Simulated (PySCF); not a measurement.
## C5H7F3O: a changed input and its effect

System: C5H7F3O, SMILES FC[C@@]1(F)C[C@@H](F)CO1.
Method of run 1: TDDFT OLYP/cc-pVDZ, vertical, gas phase, core orbitals frozen in the response (PySCF 2.14.0).

The geometry comes from this level: GFN2-xTB. Text and figures count atoms from 1; the logs count them from 0 in places.

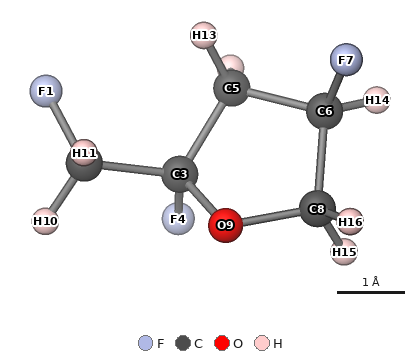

**Figure 1.** The structure as given in the input (ball-and-stick view, seen at a tilt; atoms are numbered from 1 in the order of the input). Bond lengths as drawn: C–C 1.53 to 1.54 Å, C–F 1.37 to 1.40 Å, C–H 1.09 to 1.10 Å and C–O 1.38 to 1.42 Å.

Input file, run 1:
```
{"job": {"kind": "uv", "xc": "OLYP", "basis": "cc-pVDZ", "nstates": 3, "ntriplets": 0, "tda": false, "scf": {"guess": "vsap"}}, "charge": 0, "multiplicity": 1}
F      2.495839     1.126307    -0.775116
C      2.011242    -0.144788    -0.647712
C      0.754509    -0.160973     0.222147
F      1.153875    -0.175453     1.563125
C     -0.196527     1.030552     0.031089
C     -1.587737     0.399632     0.134890
F     -2.271944     0.557182    -1.050202
C     -1.305215    -1.088427     0.388437
O      0.036323    -1.309141    -0.025232
H      2.792199    -0.758825    -0.192109
H      1.761498    -0.511762    -1.646723
H     -0.012328     1.786785     0.790618
H     -0.060028     1.471937    -0.955490
H     -2.220250     0.846670     0.906076
H     -1.412645    -1.323671     1.452623
H     -1.946410    -1.737081    -0.207832
```

The first line tells a small driver script what to run in PySCF; the rest is the geometry in Å.

Command:
```bash
OMP_NUM_THREADS=1 python <driver script> task.json out
```

Hardware: 1 CPU thread, shared host.

Output (run 1):
```
final grid: 139664 points
cycle   1  E = -562.3111256696  dE =  5.503e+00  |g| = 4.878e+00  |ddm| = 2.269e+01
cycle   2  E = -516.4688702754  dE =  4.584e+01  |g| = 1.319e+01  |ddm| = 3.147e+01
cycle   3  E = -567.2270068539  dE = -5.076e+01  |g| = 3.137e+00  |ddm| = 2.137e+01
cycle   4  E = -568.6651675866  dE = -1.438e+00  |g| = 1.976e+00  |ddm| = 6.286e+00
cycle   5  E = -569.2736663017  dE = -6.085e-01  |g| = 5.418e-01  |ddm| = 2.371e+00
cycle   6  E = -569.3142715718  dE = -4.061e-02  |g| = 2.966e-01  |ddm| = 1.035e+00
cycle   7  E = -569.3306031810  dE = -1.633e-02  |g| = 7.581e-02  |ddm| = 4.441e-01
cycle   8  E = -569.3316868916  dE = -1.084e-03  |g| = 2.263e-02  |ddm| = 1.333e-01
cycle   9  E = -569.3317906988  dE = -1.038e-04  |g| = 6.876e-03  |ddm| = 3.814e-02
cycle  10  E = -569.3317977463  dE = -7.048e-06  |g| = 2.755e-03  |ddm| = 1.186e-02
cycle  11  E = -569.3317992117  dE = -1.465e-06  |g| = 3.067e-04  |ddm| = 4.126e-03
cycle  12  E = -569.3317992319  dE = -2.027e-08  |g| = 1.180e-04  |ddm| = 6.406e-04
cycle  13  E = -569.3317992347  dE = -2.757e-09  |g| = 5.224e-05  |ddm| = 2.619e-04
cycle  14  E = -569.3317992352  dE = -5.375e-10  |g| = 2.014e-05  |ddm| = 9.503e-05
converged SCF energy = -569.3317992352

Static polarisability (au): isotropic 55.737, principal 50.484 53.073 63.654

Singlet excitations
state   eV       nm        f      main configurations
  1   7.6187    162.7   0.01690   H->L 0.94
  2   7.8051    158.9   0.00053   H->L+1 0.93
  3   8.1117    152.8   0.00079   H->L+2 0.95
```

The input of run 2 differs as follows (lines with − go, lines with + come):
```diff
-"xc": "OLYP"
-"basis": "cc-pVDZ"
-"nstates": 3
-"ntriplets": 0
+"xc": "PBE"
+"basis": "def2-SVPD"
+"nstates": 12
+"ntriplets": 2
-"scf": {"guess": "vsap"}
+"scf": {"guess": "sap"}
```

Predict how the results change.

The total energies belong to different models, so their difference says nothing on which is more stable or more accurate. The HOMO goes from −6.57 to −7.13 eV. The LUMO goes from 0.92 to −0.10 eV. The dipole moment goes from 1.04 to 1.20 D. The lowest excitation goes from 7.62 to 7.06 eV. The strongest computed line goes from 7.62 to 8.07 eV (the strongest in each run, whichever transition that is). The functional changes from OLYP to PBE. The SCF takes 20 iterations against 14. The basis functions go from 161 to 248.

Output (run 2):
```
final grid: 139664 points
cycle   1  E = -525.3777517384  dE =  3.820e+01  |g| = 9.088e+00  |ddm| = 5.390e+02
cycle   2  E = -412.5974843961  dE =  1.128e+02  |g| = 1.932e+01  |ddm| = 5.473e+02
cycle   3  E = -520.3382889953  dE = -1.077e+02  |g| = 1.240e+01  |ddm| = 2.875e+02
cycle   4  E = -543.3931645157  dE = -2.305e+01  |g| = 8.402e+00  |ddm| = 2.042e+01
cycle   5  E = -538.8783109114  dE =  4.515e+00  |g| = 8.723e+00  |ddm| = 2.571e+01
cycle   6  E = -562.9315196278  dE = -2.405e+01  |g| = 4.250e+00  |ddm| = 2.364e+01
cycle   7  E = -557.1066511828  dE =  5.825e+00  |g| = 5.547e+00  |ddm| = 1.503e+01
cycle   8  E = -568.0125094096  dE = -1.091e+01  |g| = 1.557e+00  |ddm| = 1.155e+01
cycle   9  E = -568.0828609900  dE = -7.035e-02  |g| = 1.463e+00  |ddm| = 3.650e+00
cycle  10  E = -568.4760770015  dE = -3.932e-01  |g| = 2.870e-01  |ddm| = 1.933e+00
cycle  11  E = -568.4858625023  dE = -9.786e-03  |g| = 1.847e-01  |ddm| = 6.151e-01
cycle  12  E = -568.4920544915  dE = -6.192e-03  |g| = 5.618e-02  |ddm| = 2.628e-01
cycle  13  E = -568.4926156112  dE = -5.611e-04  |g| = 1.057e-02  |ddm| = 7.148e-02
cycle  14  E = -568.4926377617  dE = -2.215e-05  |g| = 3.316e-03  |ddm| = 2.217e-02
cycle  15  E = -568.4926395631  dE = -1.801e-06  |g| = 1.702e-03  |ddm| = 7.405e-03
cycle  16  E = -568.4926399467  dE = -3.836e-07  |g| = 9.319e-04  |ddm| = 3.104e-03
cycle  17  E = -568.4926401312  dE = -1.846e-07  |g| = 1.439e-04  |ddm| = 1.423e-03
cycle  18  E = -568.4926401331  dE = -1.893e-09  |g| = 1.159e-04  |ddm| = 3.304e-04
cycle  19  E = -568.4926401357  dE = -2.599e-09  |g| = 9.922e-06  |ddm| = 1.489e-04
cycle  20  E = -568.4926401358  dE = -2.024e-11  |g| = 3.100e-06  |ddm| = 2.191e-05
converged SCF energy = -568.4926401358

Static polarisability (au): isotropic 66.019, principal 60.184 63.744 74.128

Singlet excitations
state   eV       nm        f      main configurations
  1   7.0643    175.5   0.01102   H->L 0.99
  2   7.3995    167.6   0.00521   H->L+1 0.95
  3   7.5475    164.3   0.00222   H->L+2 0.95
  4   7.7487    160.0   0.00563   H-1->L 0.99
  5   8.0097    154.8   0.00899   H->L+3 0.92
  6   8.0746    153.5   0.01275   H-1->L+1 0.95
  7   8.0937    153.2   0.00273   H-2->L 0.93
  8   8.0973    153.1   0.00562   H->L+4 0.90
  9   8.2197    150.8   0.00917   H-1->L+2 0.97
 10   8.2823    149.7   0.00387   H-3->L 0.51, H->L+5 0.47
 11   8.2895    149.6   0.01075   H->L+5 0.52, H-3->L 0.45
 12   8.4077    147.5   0.00871   H-4->L 0.77, H-2->L+1 0.21

Triplet excitations (Tamm-Dancoff, eV): 6.9708 7.2822
```

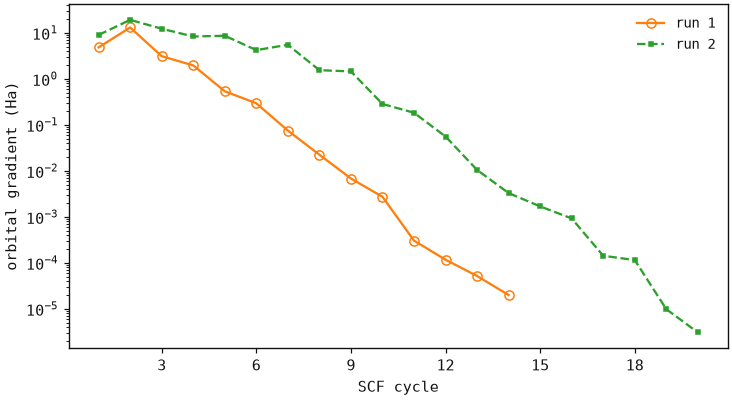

**Figure 2.** Convergence of the two runs: orbital gradient against the SCF cycle. Run 1 takes 14 cycles in all, and run 2 takes 20.

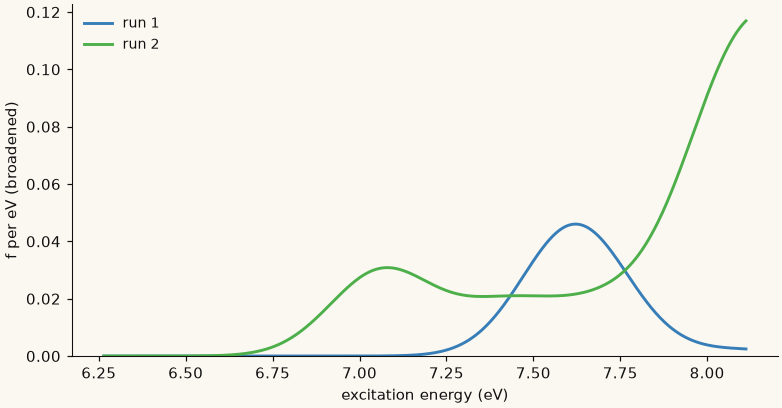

**Figure 3.** Absorption of the two runs from their computed states, each broadened by a Gaussian of 0.35 eV full width; the range ends where the shorter list of states ends.

The two runs side by side:

```csv
quantity,run 1,run 2
outcome,converged,converged
total energy (hartree),−569.331799,−568.492640
HOMO (eV),−6.57,−7.13
LUMO (eV),0.92,−0.10
dipole moment (D),1.04,1.20
lowest excitation (eV),7.62,7.06
SCF iterations,14,20
strongest computed line (eV),7.62,8.07
basis functions,161,248
wall time (shared host),1.7 min,4 min
```
